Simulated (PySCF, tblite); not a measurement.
# C₅H₁₂O: protonation, NMR shifts

Wanted: protonation, NMR shifts for C₅H₁₂O (`CCOC(C)C`).

Programs: tblite 0.8.0 and PySCF 2.14.0, with routines of our own; each step states its level. All values are computed. Atoms count from 0.

## (1) The system as given

18 atoms, charge 0, multiplicity 1; geometry from: start built from the parent or by distance geometry.

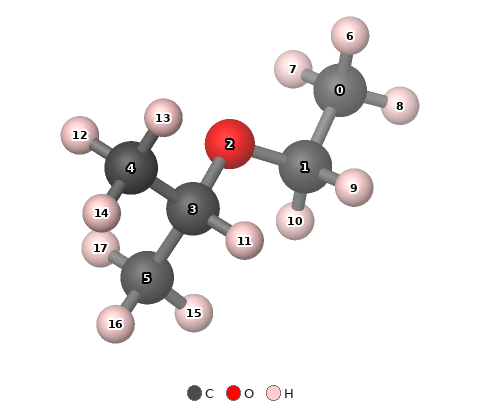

The starting geometry (carbon dark grey, oxygen red, hydrogen pink).

## (2) Geometry optimisation with GFN2-xTB

Job settings and geometry (Å):

```
{"job": {"kind": "relax", "xc": "GFN2-xTB", "basis": "xTB"}, "charge": 0, "multiplicity": 1}
C      2.714000     0.290900    -0.318500
C      1.411800    -0.160400     0.339000
O      0.333900     0.399200    -0.325100
C     -0.952400     0.117900     0.242600
C     -1.949300     1.124400    -0.256100
C     -1.408800    -1.309300    -0.113900
H      2.766200     1.395700    -0.307500
H      2.721900     0.001900    -1.360000
H      3.586800    -0.125800     0.184100
H      1.409300     0.153400     1.413300
H      1.360900    -1.265000     0.316800
H     -0.896900     0.202400     1.353000
H     -2.025900     1.083800    -1.343400
H     -1.610800     2.141100    -0.025300
H     -2.950900     0.987900     0.154900
H     -0.740600    -2.057600     0.353500
H     -2.411300    -1.501000     0.256600
H     -1.375300    -1.467000    -1.193800
```

Command:

```
> OMP_NUM_THREADS=1 python redox_run.py task.json out
```

This one command runs all jobs of the session in turn.

What it wrote:

```text
step      E/eV     max force
  0    -568.31521    1.210
  1    -568.36689    0.269
  2    -568.37362    0.173
  3    -568.38008    0.156
  4    -568.38185    0.096
  5    -568.38324    0.075
  6    -568.38382    0.053
  7    -568.38433    0.050
  8    -568.38476    0.052
  9    -568.38516    0.061
 10    -568.38544    0.040
 11    -568.38563    0.040
 12    -568.38578    0.036
 13    -568.38592    0.035
 14    -568.38607    0.035
 15    -568.38622    0.032
 16    -568.38638    0.032
 17    -568.38652    0.043
 18    -568.38663    0.035
 19    -568.38670    0.019
 20    -568.38677    0.024
 21    -568.38687    0.031
 22    -568.38699    0.033
 23    -568.38713    0.032
 24    -568.38725    0.027
 25    -568.38733    0.025
 26    -568.38738    0.020
 27    -568.38742    0.015
 28    -568.38746    0.015
 29    -568.38748    0.013
 30    -568.38751    0.018
 31    -568.38754    0.017
 32    -568.38756    0.013
 33    -568.38759    0.015
 34    -568.38762    0.021
 35    -568.38766    0.023
 36    -568.38771    0.018
 37    -568.38774    0.014
 38    -568.38778    0.015
 39    -568.38781    0.018
 40    -568.38784    0.016
 41    -568.38787    0.013
 42    -568.38789    0.014
 43    -568.38791    0.013
 44    -568.38795    0.017
 45    -568.38799    0.019
 46    -568.38804    0.018
 47    -568.38808    0.017
 48    -568.38811    0.013
 49    -568.38814    0.014
 50    -568.38817    0.016
 51    -568.38822    0.018
 52    -568.38826    0.017
 53    -568.38831    0.018
 54    -568.38837    0.017
 55    -568.38842    0.018
 56    -568.38846    0.018
 57    -568.38849    0.014
 58    -568.38853    0.016
 59    -568.38857    0.018
 60    -568.38860    0.016
 61    -568.38862    0.010
```

The steps of the relaxation: (not every step is listed)

```
step  energy from step 0 (eV)  largest force (eV/Å)
   0                   0.0000                1.2099
   1                  -0.0517                0.2692
   2                  -0.0584                0.1733
   3                  -0.0649                0.1556
   4                  -0.0666                0.0959
   5                  -0.0680                0.0748
   6                  -0.0686                0.0531
   7                  -0.0691                0.0504
   8                  -0.0696                0.0520
  12                  -0.0706                0.0355
  16                  -0.0712                0.0320
  20                  -0.0716                0.0242
  24                  -0.0720                0.0275
  28                  -0.0723                0.0150
  32                  -0.0724                0.0134
  36                  -0.0725                0.0182
  40                  -0.0726                0.0164
  44                  -0.0727                0.0175
  48                  -0.0729                0.0133
  52                  -0.0730                0.0168
  56                  -0.0733                0.0176
  57                  -0.0733                0.0145
  58                  -0.0733                0.0158
  59                  -0.0734                0.0177
  60                  -0.0734                0.0162
  61                  -0.0734                0.0099
```

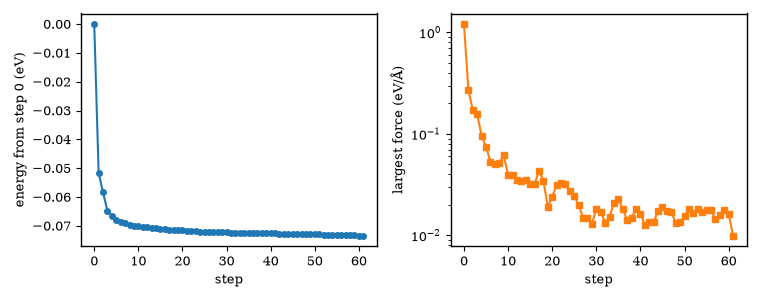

Energy and largest force along the relaxation.

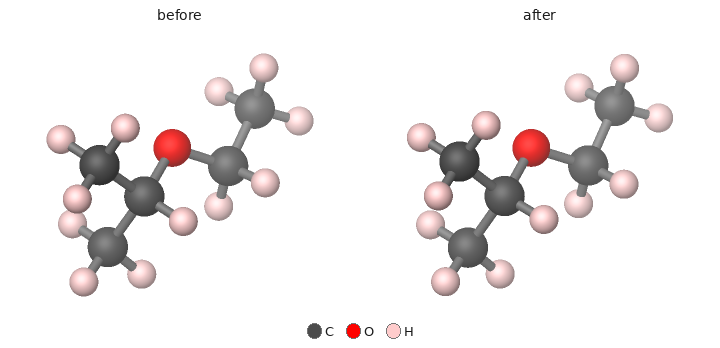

Before and after, at one scale.

Close pairs (by a distance rule), those that changed most:

```
  bond  before (Å)  after (Å)  change (Å)
 C3–C4       1.502      1.526      +0.024
 C1–O2       1.384      1.408      +0.024
 C0–H6       1.106      1.086      -0.020
C5–H15       1.107      1.087      -0.019
 O2–C3       1.434      1.416      -0.018
 C1–H9       1.119      1.103      -0.016
C3–H11       1.115      1.105      -0.010
C4–H13       1.096      1.086      -0.010
```

The end geometry stands in the next job.

## (3) Harmonic vibrations with GFN2-xTB

Job settings and geometry (Å):

```
{"job": {"kind": "ir", "xc": "GFN2-xTB", "basis": "xTB"}, "charge": 0, "multiplicity": 1}
C      2.693992     0.343367    -0.312146
C      1.426377    -0.194480     0.334023
O      0.319435     0.366429    -0.331712
C     -0.943775     0.091406     0.246423
C     -1.912518     1.138016    -0.297390
C     -1.434841    -1.322366    -0.078700
H      2.717301     1.427016    -0.237207
H      2.713093     0.069979    -1.363317
H      3.568815    -0.070112     0.182008
H      1.396408     0.077602     1.402517
H      1.411108    -1.293117     0.265542
H     -0.866979     0.200272     1.343261
H     -1.975211     1.048904    -1.378286
H     -1.554445     2.134722    -0.054877
H     -2.900186     0.996346     0.132347
H     -0.776550    -2.074983     0.348499
H     -2.432590    -1.468345     0.325909
H     -1.466955    -1.458022    -1.156870
```

What it wrote:

```text
mode    cm-1     km/mol
  1      49.6      0.14
  2      95.8      4.78
  3     166.5      0.17
  4     183.7      1.11
  5     199.8      0.16
  6     229.3      1.68
  7     326.3      0.82
  8     381.2      2.55
  9     466.1      2.86
 10     482.9      0.78
 11     838.3      2.19
 12     861.8      3.83
 13     922.2      3.48
 14     935.8      1.74
 15     968.0      0.29
 16     991.5     15.25
 17    1092.7     10.94
 18    1126.3     53.83
 19    1137.3     40.06
 20    1151.3     25.39
 21    1168.9     66.45
 22    1186.5     41.28
 23    1257.3      0.79
 24    1314.1     22.91
 25    1325.7     35.57
 26    1353.4      1.98
 27    1391.8      9.21
 28    1400.6      8.81
 29    1404.4      6.22
 30    1474.3      0.18
 31    1475.8      3.08
 32    1486.6      0.20
 33    1492.1      1.00
 34    1495.7      5.63
 35    1497.2      3.24
 36    1503.0      3.54
 37    2808.9     79.75
 38    2824.3     85.86
 39    2866.4     67.50
 40    3035.9     26.94
 41    3042.7     11.37
 42    3044.1     19.79
 43    3044.3     20.95
 44    3047.0     45.37
 45    3049.3     15.86
 46    3050.0     62.02
 47    3052.9      6.09
 48    3054.4     49.47
ZPE 423.202  H(298)-E 447.811  G(298)-E 339.050 kJ/mol  S 364.79 J/(mol K)
```

Which atoms move in the most intense modes:

```
cm⁻¹  km/mol                         atoms
1126    53.8     C1 26 %, O2 18 %, C3 14 %
1169    66.5                       C3 34 %
2809    79.8                      H11 93 %
2824    85.9             H9 68 %, H10 23 %
2866    67.5             H10 70 %, H9 25 %
3047    45.4  H16 41 %, H14 34 %, H13 16 %
3050    62.0    H6 46 %, H13 16 %, H7 14 %
3054    49.5    H7 53 %, H6 17 %, H12 16 %
```

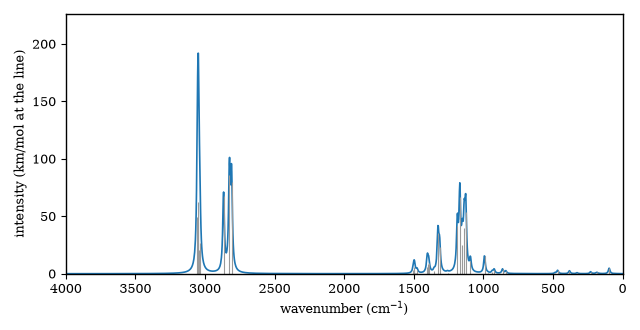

The infrared spectrum from these modes, unscaled. Lines are broadened to a width of 14 cm⁻¹ (Lorentzian).

## (4) Geometry optimisation at PBE0-D3(BJ)/def2-SVP

The job, as its differences from that of step 3:

```diff
@@ -1,2 +1,2 @@
-{"job": {"kind": "ir", "xc": "GFN2-xTB", "basis": "xTB"}, "charge": 0, "multiplicity": 1}
+{"job": {"xc": "PBE0", "basis": "def2-SVP", "d3": "d3bj", "grid": 1, "kind": "geom"}, "charge": 0, "multiplicity": 1}
 C      2.693992     0.343367    -0.312146
```

What it wrote:

```text
step   0  E = -272.46105866  max force = 0.014010
step   1  E = -272.46266993  max force = 0.002480
step   2  E = -272.46269697  max force = 0.000200
step   3  E = -272.46269892  max force = 0.000105
optimisation converged
```

Wall time 20 s (1 thread of Intel Xeon 6975P-C, shared host); peak memory 0.63 GiB.

The steps of the relaxation:

```
step  energy from step 0 (eV)  largest force component (eV/Å)
   0                   0.0000                          0.7204
   1                  -0.0438                          0.1275
   2                  -0.0446                          0.0103
   3                  -0.0446                          0.0054
```

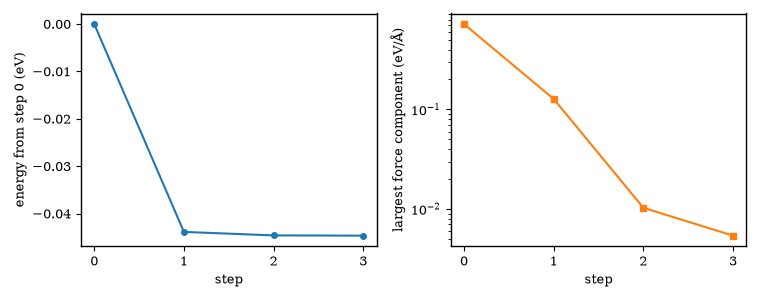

Energy and force, step by step.

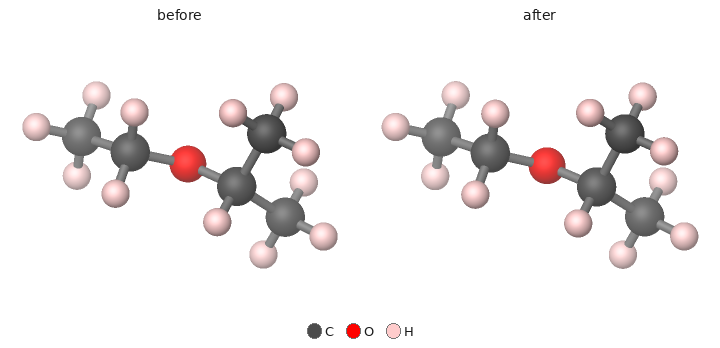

The geometry before (left) and after (right).

Close pairs (by a distance rule), those that changed most:

```
  bond  before (Å)  after (Å)  change (Å)
C4–H12       1.086      1.101      +0.015
C5–H17       1.087      1.101      +0.014
C5–H16       1.087      1.100      +0.014
 C0–H7       1.086      1.100      +0.014
 C0–H6       1.086      1.100      +0.014
 C0–H8       1.086      1.100      +0.013
C4–H14       1.086      1.100      +0.013
C4–H13       1.086      1.099      +0.013
```

The next job starts from the end point, and lists it.

```
                         at the end point                value
  point group (found at 0.08 Å tolerance)                   C1
rotational constants (GHz, main isotopes)  6.792, 1.951, 1.651
                        dipole moment (D)                 1.08
```

## (5) Harmonic vibrations (C5H12O): PBE0-D3(BJ)/def2-SVP

Job settings and geometry (Å):

```
{"job": {"xc": "PBE0", "basis": "def2-SVP", "d3": "d3bj", "grid": 2, "kind": "hessian"}, "charge": 0, "multiplicity": 1}
C      2.678570     0.318321    -0.283692
C      1.404554    -0.189438     0.348939
O      0.316332     0.389962    -0.311609
C     -0.953200     0.107432     0.231720
C     -1.905876     1.146304    -0.325481
C     -1.406569    -1.311726    -0.083707
H      2.731853     1.414693    -0.212165
H      2.711951     0.045971    -1.348984
H      3.560768    -0.110319     0.214238
H      1.378569     0.069487     1.428795
H      1.370693    -1.296063     0.291270
H     -0.902563     0.225181     1.335859
H     -1.961597     1.057220    -1.421445
H     -1.550228     2.157996    -0.083739
H     -2.917140     1.017364     0.087208
H     -0.726273    -2.065284     0.339843
H     -2.408605    -1.500928     0.329809
H     -1.446413    -1.459609    -1.174214
```

What it wrote:

```text
coarse grid: 13960 points
cycle   1  E = -272.3390930070  dE =  3.899e-01  |g| = 5.896e-01  |ddm| = 3.939e+00
cycle   2  E = -272.2813268980  dE =  5.777e-02  |g| = 8.116e-01  |ddm| = 1.614e+00
cycle   3  E = -272.4145247522  dE = -1.332e-01  |g| = 8.923e-02  |ddm| = 1.040e+00
cycle   4  E = -272.4159806229  dE = -1.456e-03  |g| = 3.051e-02  |ddm| = 9.543e-02
cycle   5  E = -272.4161993367  dE = -2.187e-04  |g| = 3.024e-03  |ddm| = 3.015e-02
cycle   6  E = -272.4162013190  dE = -1.982e-06  |g| = 6.319e-04  |ddm| = 3.909e-03
final grid: 131712 points
cycle   7  E = -272.4626892781  dE = -3.268e-05  |g| = 1.077e-02  |ddm| = 3.073e-02
cycle   8  E = -272.4626727606  dE =  1.652e-05  |g| = 1.428e-02  |ddm| = 2.042e-02
cycle   9  E = -272.4627152862  dE = -4.253e-05  |g| = 1.362e-03  |ddm| = 1.184e-02
cycle  10  E = -272.4627157013  dE = -4.151e-07  |g| = 1.243e-04  |ddm| = 1.697e-03
cycle  11  E = -272.4627157044  dE = -3.165e-09  |g| = 3.245e-05  |ddm| = 1.767e-04
cycle  12  E = -272.4627157046  dE = -2.216e-10  |g| = 1.366e-05  |ddm| = 4.913e-05
cycle  13  E = -272.4627157047  dE = -4.434e-11  |g| = 1.488e-06  |ddm| = 1.355e-05
converged SCF energy = -272.4627157047

mode    cm-1
  1      41.6
  2     106.3
  3     193.9
  4     215.2
  5     253.3
  6     272.1
  7     336.4
  8     407.7
  9     479.9
 10     493.1
 11     818.5
 12     836.8
 13     909.1
 14     920.0
 15     943.8
 16    1004.2
 17    1113.9
 18    1151.3
 19    1177.5
 20    1181.8
 21    1203.7
 22    1225.0
 23    1292.0
 24    1347.4
 25    1357.2
 26    1378.6
 27    1394.8
 28    1398.2
 29    1437.8
 30    1450.3
 31    1451.3
 32    1456.9
 33    1465.2
 34    1476.1
 35    1482.7
 36    1511.9
 37    2974.4
 38    2981.5
 39    3024.6
 40    3058.0
 41    3062.6
 42    3064.8
 43    3156.8
 44    3158.0
 45    3162.0
 46    3165.9
 47    3168.0
 48    3171.1
ZPE 432.648  H(298)-E 456.490  G(298)-E 349.544 kJ/mol  S 358.70 J/(mol K)
```

It took 6.4 min on 1 thread of Intel Xeon 6975P-C, shared host; peak memory 2.1 GiB.

Zero-point energy 432.65 kJ/mol (xTB gave 423.20).

## (6) Single point (C₅H₁₂O): wB97X-D3(BJ)/def2-TZVP

Geometry: PBE0-D3(BJ)/def2-SVP.

The job, as its differences from that of step 5:

```diff
@@ -1,2 +1,2 @@
-{"job": {"xc": "PBE0", "basis": "def2-SVP", "d3": "d3bj", "grid": 2, "kind": "hessian"}, "charge": 0, "multiplicity": 1}
+{"job": {"kind": "sp", "xc": "wB97X", "basis": "def2-TZVP", "d3": "d3bj", "grid": 2}, "charge": 0, "multiplicity": 1}
 C      2.678570     0.318321    -0.283692
```

What it wrote:

```text
coarse grid: 13960 points
cycle   1  E = -273.1574095724  dE =  6.996e-01  |g| = 5.918e-01  |ddm| = 2.748e+00
cycle   2  E = -273.1607191146  dE = -3.310e-03  |g| = 6.313e-01  |ddm| = 8.095e-01
cycle   3  E = -273.2257124853  dE = -6.499e-02  |g| = 5.112e-02  |ddm| = 4.376e-01
cycle   4  E = -273.2262135139  dE = -5.010e-04  |g| = 2.191e-02  |ddm| = 5.040e-02
cycle   5  E = -273.2263228663  dE = -1.094e-04  |g| = 3.825e-03  |ddm| = 2.101e-02
cycle   6  E = -273.2263267331  dE = -3.867e-06  |g| = 5.369e-04  |ddm| = 4.899e-03
final grid: 131712 points
cycle   7  E = -273.2130207339  dE = -6.499e-05  |g| = 5.783e-03  |ddm| = 3.899e-02
cycle   8  E = -273.2130210542  dE = -3.203e-07  |g| = 5.882e-03  |ddm| = 6.719e-03
cycle   9  E = -273.2130265450  dE = -5.491e-06  |g| = 5.087e-04  |ddm| = 3.221e-03
cycle  10  E = -273.2130265923  dE = -4.732e-08  |g| = 2.244e-04  |ddm| = 6.826e-04
cycle  11  E = -273.2130266049  dE = -1.257e-08  |g| = 2.355e-05  |ddm| = 2.660e-04
cycle  12  E = -273.2130266052  dE = -2.914e-10  |g| = 5.429e-06  |ddm| = 8.006e-05
converged SCF energy = -273.2130266052
```

Run time: 14 s. Hardware: 1 thread of Intel Xeon 6975P-C, shared host; peak memory 1.1 GiB.

## (7) Relaxing the molecule with GFN2-xTB

This step treats C₅H₁₃O+, `CC[OH+]C(C)C`.

Job settings and geometry (Å):

```
{"job": {"kind": "relax", "xc": "GFN2-xTB", "basis": "xTB"}, "charge": 1, "multiplicity": 1}
C      2.694800     0.312200    -0.289000
C      1.393800    -0.180800     0.325900
O      0.333800     0.382300    -0.308400
C     -0.955700     0.122100     0.211100
C     -1.909100     1.142500    -0.314100
C     -1.417600    -1.313500    -0.092500
H      2.732300     1.420500    -0.223200
H      2.723400     0.055000    -1.344000
H      3.569800    -0.117200     0.213000
H      1.369200     0.066800     1.434100
H      1.363800    -1.300000     0.284400
H     -0.911000     0.218500     1.335700
H     -1.972800     1.059600    -1.404800
H     -1.542800     2.156100    -0.092600
H     -2.924600     1.034300     0.087700
H     -0.732600    -2.063400     0.360800
H     -2.407400    -1.494800     0.332800
H     -1.449900    -1.471000    -1.177700
H      0.364400     0.681100    -1.249900
```

What it wrote:

```text
step      E/eV     max force
  0    -569.56499    3.902
  1    -569.85265    1.555
  2    -569.91669    0.829
  3    -569.95159    0.747
  4    -569.98398    0.738
  5    -570.01466    0.594
  6    -570.03922    0.390
  7    -570.05542    0.293
  8    -570.06939    0.370
  9    -570.08505    0.459
 10    -570.09427    0.284
 11    -570.09836    0.172
 12    -570.10084    0.138
 13    -570.10310    0.167
 14    -570.10512    0.151
 15    -570.10671    0.082
 16    -570.10792    0.082
 17    -570.10896    0.088
 18    -570.10987    0.083
 19    -570.11050    0.049
 20    -570.11090    0.045
 21    -570.11119    0.043
 22    -570.11138    0.037
 23    -570.11152    0.027
 24    -570.11164    0.025
 25    -570.11175    0.022
 26    -570.11185    0.020
 27    -570.11194    0.027
 28    -570.11202    0.028
 29    -570.11212    0.028
 30    -570.11220    0.024
 31    -570.11225    0.014
 32    -570.11229    0.013
 33    -570.11233    0.019
 34    -570.11238    0.023
 35    -570.11243    0.017
 36    -570.11248    0.015
 37    -570.11253    0.016
 38    -570.11259    0.020
 39    -570.11265    0.022
 40    -570.11272    0.022
 41    -570.11279    0.020
 42    -570.11286    0.026
 43    -570.11293    0.024
 44    -570.11299    0.016
 45    -570.11304    0.013
 46    -570.11306    0.012
 47    -570.11308    0.011
 48    -570.11309    0.009
```

Step by step: (not every step is listed)

```
step  energy from step 0 (eV)  largest force (eV/Å)
   0                   0.0000                3.9015
   1                  -0.2877                1.5553
   2                  -0.3517                0.8293
   3                  -0.3866                0.7474
   4                  -0.4190                0.7383
   5                  -0.4497                0.5943
   6                  -0.4742                0.3900
   7                  -0.4904                0.2931
   8                  -0.5044                0.3705
  11                  -0.5334                0.1721
  14                  -0.5401                0.1511
  17                  -0.5440                0.0875
  20                  -0.5459                0.0454
  23                  -0.5465                0.0273
  26                  -0.5469                0.0198
  29                  -0.5471                0.0282
  32                  -0.5473                0.0130
  35                  -0.5474                0.0168
  38                  -0.5476                0.0200
  41                  -0.5478                0.0201
  43                  -0.5479                0.0239
  44                  -0.5480                0.0161
  45                  -0.5480                0.0134
  46                  -0.5481                0.0118
  47                  -0.5481                0.0110
  48                  -0.5481                0.0092
```

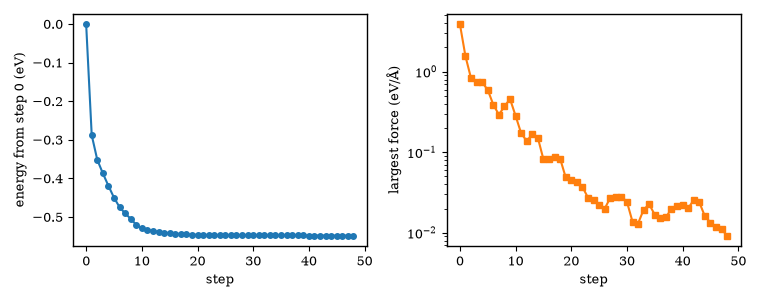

Energy and force, step by step.

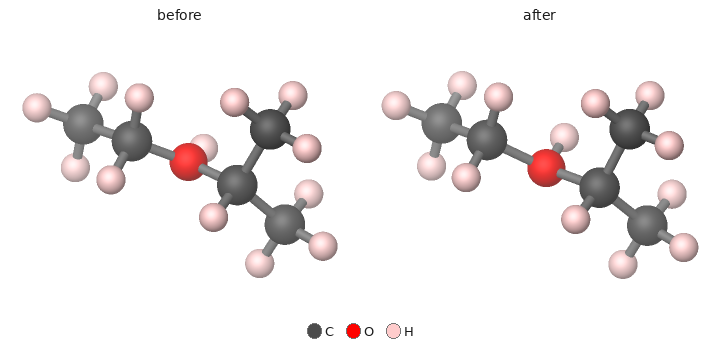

The geometry before (left) and after (right).

Close pairs (by a distance rule), those that changed most:

```
  bond  before (Å)  after (Å)  change (Å)
 C1–O2       1.358      1.466      +0.109
 O2–C3       1.414      1.494      +0.080
 C1–H9       1.136      1.091      -0.044
C3–H11       1.130      1.093      -0.037
C1–H10       1.120      1.092      -0.028
C5–H15       1.112      1.087      -0.025
 C3–C5       1.538      1.513      -0.025
 C0–H6       1.111      1.087      -0.024
```

The final coordinates are the input of the step that follows.

## (8) Vibrational analysis with GFN2-xTB

Job settings and geometry (Å):

```
{"job": {"kind": "ir", "xc": "GFN2-xTB", "basis": "xTB"}, "charge": 1, "multiplicity": 1}
C      2.729881     0.326937    -0.306912
C      1.482043    -0.194830     0.370949
O      0.326410     0.488869    -0.218165
C     -1.038803     0.128724     0.269943
C     -1.966320     1.167177    -0.328425
C     -1.405421    -1.288169    -0.113501
H      2.804528     1.406407    -0.203779
H      2.747857     0.064535    -1.362669
H      3.603445    -0.116650     0.162085
H      1.470563     0.060352     1.432032
H      1.386050    -1.276165     0.250368
H     -0.976398     0.245022     1.354807
H     -2.052805     1.046621    -1.405884
H     -1.617566     2.172584    -0.107494
H     -2.957297     1.056525     0.101098
H     -0.758033    -2.025326     0.354030
H     -2.417832    -1.489568     0.225094
H     -1.387367    -1.422689    -1.193615
H      0.348735     0.359924    -1.190537
```

What it wrote:

```text
mode    cm-1     km/mol
  1      38.8      1.90
  2      87.5      4.05
  3     170.0      0.57
  4     188.3      0.08
  5     221.5      0.37
  6     238.0      2.44
  7     312.5      0.40
  8     366.9      3.43
  9     421.1      2.45
 10     456.6     10.25
 11     751.2    114.68
 12     792.9     62.66
 13     841.1      5.70
 14     873.4     54.70
 15     920.3     12.72
 16     949.0      8.16
 17     959.7      0.39
 18    1013.8    101.24
 19    1043.7     60.01
 20    1102.1     12.10
 21    1109.8      4.37
 22    1154.1     26.86
 23    1174.0     13.56
 24    1207.3      8.35
 25    1235.8     22.85
 26    1271.3     87.26
 27    1291.6      8.57
 28    1300.5      6.16
 29    1408.5     29.42
 30    1409.9     25.07
 31    1420.4     24.83
 32    1442.1      2.93
 33    1457.7      0.84
 34    1466.3     11.63
 35    1469.1      8.13
 36    1471.4     19.82
 37    1471.9     11.99
 38    1484.1     27.87
 39    2984.6      1.82
 40    2991.3      5.31
 41    3013.6      0.31
 42    3039.3      5.61
 43    3046.0      7.00
 44    3049.7     11.18
 45    3056.9     11.16
 46    3061.6      2.24
 47    3062.8      4.68
 48    3072.8      0.34
 49    3074.5      0.85
 50    3078.8      0.26
 51    3227.1     56.12
ZPE 453.106  H(298)-E 478.386  G(298)-E 368.486 kJ/mol  S 368.61 J/(mol K)
```

The strongest bands and the atoms that carry them (share of the mass-weighted mode):

```
cm⁻¹  km/mol                                  atoms
 751   114.7             O2 39 %, H18 25 %, C3 13 %
 793    62.7             H18 42 %, O2 15 %, C3 15 %
 873    54.7              O2 40 %, C1 25 %, H8 13 %
1014   101.2              H8 26 %, C1 21 %, C0 18 %
1044    60.0             H18 22 %, C1 13 %, C0 11 %
1271    87.3            H11 53 %, H18 25 %, C3 12 %
1408    29.4  H14 18 %, H13 17 %, H12 12 %, C4 11 %
3227    56.1                               H18 94 %
```

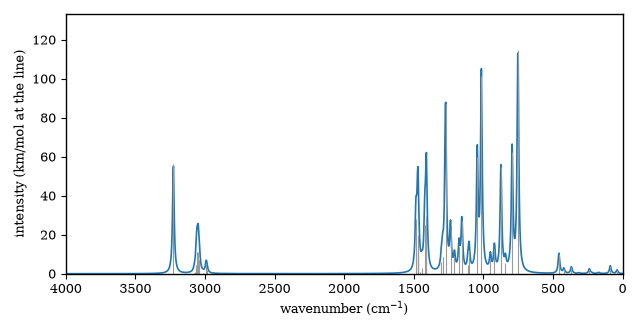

The infrared spectrum from these modes, unscaled. Lines are broadened to a width of 14 cm⁻¹ (Lorentzian).

(Part 1 of 3 ends here.)
